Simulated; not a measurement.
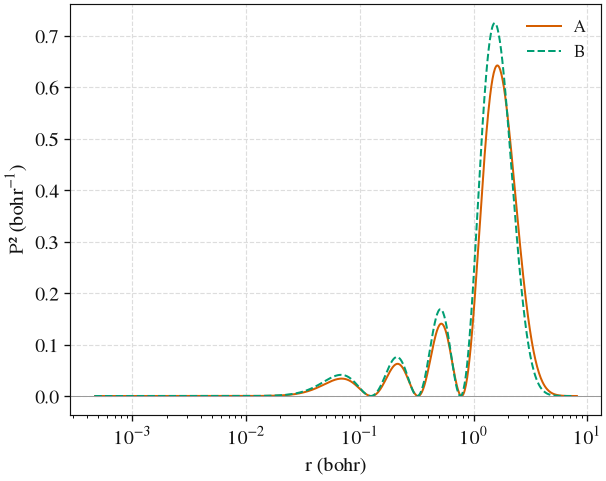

Two nuclei with the same 105 electrons, [Rn] 5f14 6d4 7s1, were computed: Bh²⁺; Hs³⁺. The calculation used the in-house radial solver at this level: scalar-relativistic Kohn-Sham, PBEsol, spin-unpolarised, spherical densities, point nucleus.

The plot shows P² of the 6d orbital in both runs (large components where relativistic).

Which curve belongs to which run?

Answer. A is Bh²⁺ (⟨r⟩ = 1.97 bohr, eigenvalue −21.6 eV); B is Hs³⁺ (⟨r⟩ = 1.80 bohr, eigenvalue −34.1 eV). The larger nuclear charge pulls the orbital in.

Run times: of two timed runs behind this, the shorter needed 0.26 s of wall time and the longer 0.29 s, on one thread (processor not recorded).
